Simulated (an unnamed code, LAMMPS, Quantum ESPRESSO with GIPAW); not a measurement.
# Si4Al6Sr7O24: 27Al MQMAS, from peak positions to sites

The model is an aluminosilicate glass of 41 atoms, Si4Al6Sr7O24, relaxed by DFT; shifts by GIPAW (PBE, against aqueous Al3+), field gradients by PAW. The triple-quantum MAS spectrum is simulated at 20 T (222.1 MHz, spin 5/2), sheared, with both axes in ppm so that δ_F1 = δ_iso − (10/17) δ_QIS and the centre of gravity δ_F2 = δ_iso + δ_QIS.

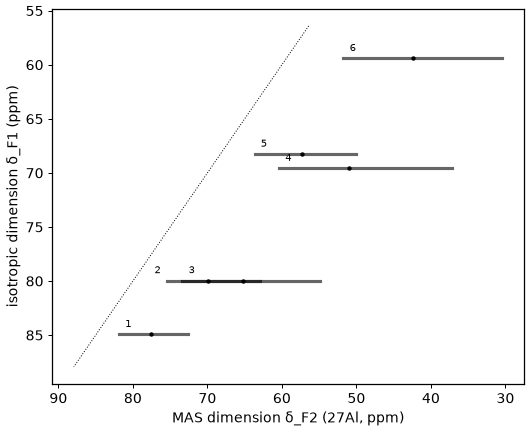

Each bar is the ridge of one atom, or of like atoms, drawn over its width; the dot is its centre of gravity, and the dotted line is δ_F1 = δ_F2.

```csv
ridge,atoms,δ_F1 (ppm),δ_F2 (ppm)
1,1,84.93,77.56
2,1,79.95,69.91
3,1,79.95,65.15
4,1,69.57,50.93
5,1,68.25,57.33
6,1,59.41,42.35
```

**Question.** Find δ_iso and P_Q for each ridge.

δ_iso = (17 δ_F1 + 10 δ_F2) / 27 and δ_QIS = (17/27)(δ_F2 − δ_F1) = −6000 (P_Q/ν0)² ppm, with P_Q = |C_Q| (1 + η²/3)^½.

```csv
ridge,δ_iso (ppm),P_Q (MHz),surroundings in the model,mean bond (Å),bridge angle (°)
1,82.2,6.17,Al[4],1.767,135
2,76.2,7.21,Al[4],1.763,147
3,74.5,8.75,Al[4],1.799,136
4,62.7,9.82,Al[4],1.774,144
5,64.2,7.52,Al[4],1.802,138
6,53.1,9.40,Al[4],1.802,153
```

The last columns come from the model and can't be read from the spectrum alone. Sites with P_Q over about 8 MHz are hard to excite and would be weak in a measured spectrum. The shares of structural units belong to this one small cell, cooled at 20 K/ps, and are not those of a real glass; strain and the lack of motion tend to raise C_Q of tetrahedral and modifier sites. Non-bridging oxygen on aluminium is rare in real glasses unless modifiers are in large excess, and a fast quench makes more of it. In tests on four oxide crystals this set-up gave field gradients 4 to 9 % above those of a second PAW code at oxygen, and 6 % below at Al in corundum. The response used a single k-point, (¼, ¼, ¼). In tests on three oxide cells of about 25 atoms that left errors of 1 to 3.5 ppm on Si and Al, under 1 ppm on B, Li and H and 5 to 12 ppm on O (r.m.s., against a shifted 2×2×2 mesh); other nuclei were not tested. Spans missed by up to 10 ppm on Si and Al and by tens of ppm on O, so none are given for anions. The reference line of 27Al has a scatter of 4.0 ppm.

Measured cost of this study's runs, whether or not they are used above (PBE, Sr7Al6Si4O24, 41 atoms), on shared hosts:

| program | run | k-mesh | cutoff | hardware | wall time |
| --- | --- | --- | --- | --- | --- |
| unnamed code | SCF and fields at the nuclei | 2×2×2 | 420 eV | 4 threads of Arm Neoverse V1 | 32 s |

Each time is that of one step. Some steps read the files of earlier runs, which need not all be listed here.

[Logs are printed without paths, hosts, clocks, repeated set-up lines and the standing remarks that a program may print on its own settings, such as how far it seeks lower states.]

[Hosts, paths, dates, database ids (printed as entryN), source tags and the programs' standing remarks are cut or masked in the printed files.]

[Where a shifted k mesh is named, it is that of the shielding runs; field gradients and relaxations by the unnamed code can have run on the unshifted mesh.]

[This study's Quantum ESPRESSO runs used a patched development version (8.0dev).]
